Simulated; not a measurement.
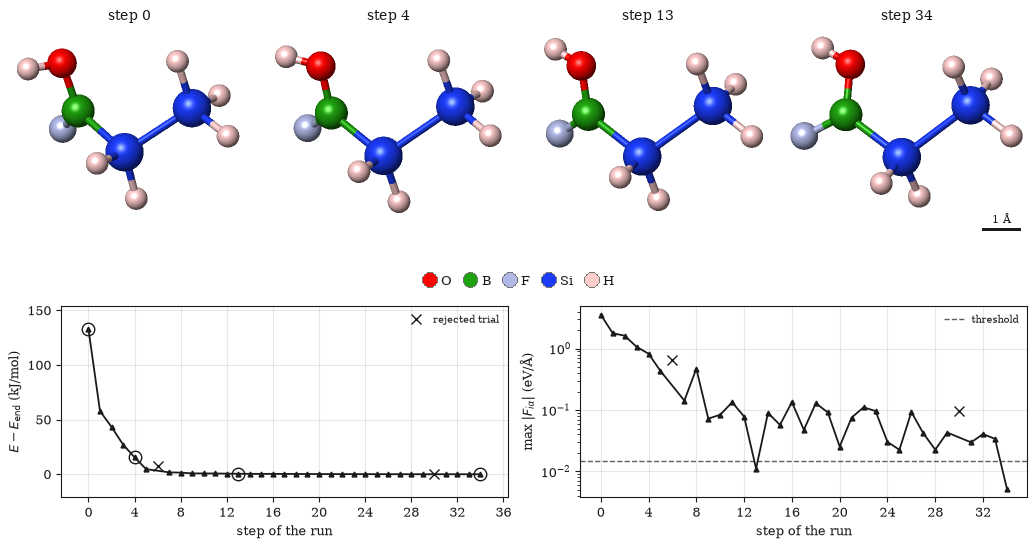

Frames of a relaxation of BSi2H6OF, marked on the history of the run. Style: ball-and-stick. Shown at a tilt.

The run was meant to prepare an end point of a later path (torsion) calculation, from a guessed geometry; whether the relaxed structure still is that end point isn't judged here.

Method: RHF/def2-SVP.

Input
```yaml
crystal:
  periodic: [false, false, false]
  atoms:
    - { symbol: O, position_ang: [-2.004, 1.0985, -0.0923] }
    - { symbol: B, position_ang: [-0.9719, 0.8087, -1.0245] }
    - { symbol: F, position_ang: [-0.8049, 1.5948, -2.236] }
    - { symbol: Si, position_ang: [0.2987, -0.6542, -0.6279] }
    - { symbol: Si, position_ang: [1.2427, -0.287, 1.3082] }
    - { symbol: H, position_ang: [-2.8227, 0.6238, -0.4233] }
    - { symbol: H, position_ang: [1.2591, -0.7831, -1.6843] }
    - { symbol: H, position_ang: [-0.5129, -1.8933, -0.5418] }
    - { symbol: H, position_ang: [2.17065, -1.41022, 1.72322] }
    - { symbol: H, position_ang: [0.20923, -0.17637, 2.35579] }
    - { symbol: H, position_ang: [2.03012, 0.94876, 1.2632] }
basis:
  gaussian: { orbitals: def2-SVP }
hamiltonian:
  xc: hf
relax:
  f_tol: 0.015
  max_steps: 40
```

Run as
```bash
dft run input.yaml --threads 2 --pin off --max-ram 3072MiB --backend cpu --events-out ev --progress --plain --runs-dir out
```

### What happens along the run?

F3 moves most after the best rigid fit: 1.42 Å. By element the largest moves are F 1.42 Å, H 1.40 Å, O 0.47 Å, B 0.34 Å, Si 0.18 Å. Near-neighbour distances that change, for instance: Si4–Si5 2.185 → 2.370 Å, B2–F3 1.454 → 1.329 Å, O1–B2 1.421 → 1.339 Å, B2–Si4 1.978 → 2.052 Å. Bond angles that change, for instance: B2–O1–H6 106.3° → 114.8°, O1–B2–F3 121.3° → 117.9°, B2–Si4–H8 106.1° → 109.4°. Among other motions, groups turn about O1–B2 by about 85°, B2–Si4 by about 55°. Over 32 accepted moves (34 points after the start) the energy falls by 132.8 kJ/mol. Largest force component: 3.6 eV/Å at the start, 0.0052 eV/Å at the end. The line search rejected the trial steps at points 6, 30 of the run, counted from 0. The forces were under the threshold at step 13 (counted from 0), but the run went on from there. From step 0 to 4: H6 moves most (0.64 Å), energy −117.3 kJ/mol. From step 4 to 13: H6 moves most (0.49 Å), energy −15.0 kJ/mol. From step 13 to 34: F3 moves most (0.67 Å), energy −0.44 kJ/mol.

| step | E − E(0), kJ/mol | largest force component, eV/Å | note |
| --- | --- | --- | --- |
| 0 | 0.00 | 3.5560 |  |
| 1 | -74.98 | 1.7774 |  |
| 2 | -89.48 | 1.6164 |  |
| 3 | -105.61 | 1.0663 |  |
| 4 | -117.35 | 0.8239 |  |
| 5 | -128.10 | 0.4300 |  |
| 6 | -124.85 | 0.6534 | rejected |
| 7 | -131.08 | 0.1422 |  |
| 8 | -131.32 | 0.4707 |  |
| 9 | -132.02 | 0.0723 |  |
| 10 | -132.09 | 0.0838 |  |
| 11 | -132.11 | 0.1338 |  |
| 13 | -132.39 | 0.0111 |  |
| 14 | -132.46 | 0.0896 |  |
| 15 | -132.48 | 0.0573 |  |
| 16 | -132.49 | 0.1344 |  |
| 18 | -132.55 | 0.1287 |  |
| 19 | -132.58 | 0.0916 |  |
| 20 | -132.64 | 0.0255 |  |
| 21 | -132.68 | 0.0753 |  |
| 23 | -132.71 | 0.0962 |  |
| 24 | -132.74 | 0.0302 |  |
| 25 | -132.76 | 0.0225 |  |
| 26 | -132.77 | 0.0927 |  |
| 28 | -132.80 | 0.0226 |  |
| 29 | -132.81 | 0.0430 |  |
| 30 | -132.80 | 0.0947 | rejected |
| 31 | -132.82 | 0.0298 |  |
| 33 | -132.82 | 0.0339 |  |
| 34 | -132.83 | 0.0052 |  |

Time and hardware: the run behind this (11 atoms in its input) needed 43 s (wall time) on 2 threads of Arm Neoverse V2, with a peak memory of 0.21 GiB. The host was shared, so the time is rough. The program was a development build.
